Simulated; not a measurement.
# States layer by layer in 1T-CdCl₂ under 1T-ZrSSe

The density of states of 1T-CdCl₂ under 1T-ZrSSe, projected onto the atoms of each layer (PBE-D3(BJ), 12 × 12 k-points in the plane). Symbols along the top name the layers, the dashed line is the valence edge. The brightest or darkest 1 % of values share one colour.

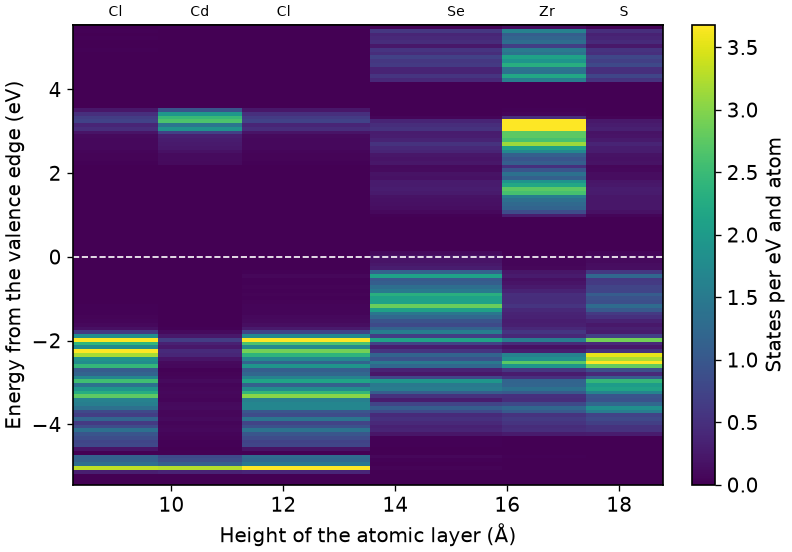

The lower sheet, 1T-CdCl₂, has hardly any states from −1.8 to 3.0 eV, the upper one, 1T-ZrSSe, from −0.3 to 1.1 eV. The gap of 1T-ZrSSe lies inside that of 1T-CdCl₂, so electrons and holes both gather in 1T-ZrSSe: a straddling (type-I) alignment. Both sheets share one cell in the plane, so at least one of them is strained.

Unless a measurement is named, the values are calculated.

Run time: 72 s on 2 threads of Intel Xeon at 2.50GHz (Skylake/Cascade Lake), shared host (SCF, bands and DOS, PBE-D3(BJ), ZrCdSeSCl2, 6 atoms, k-mesh 12×12×1, cutoff 420 eV).
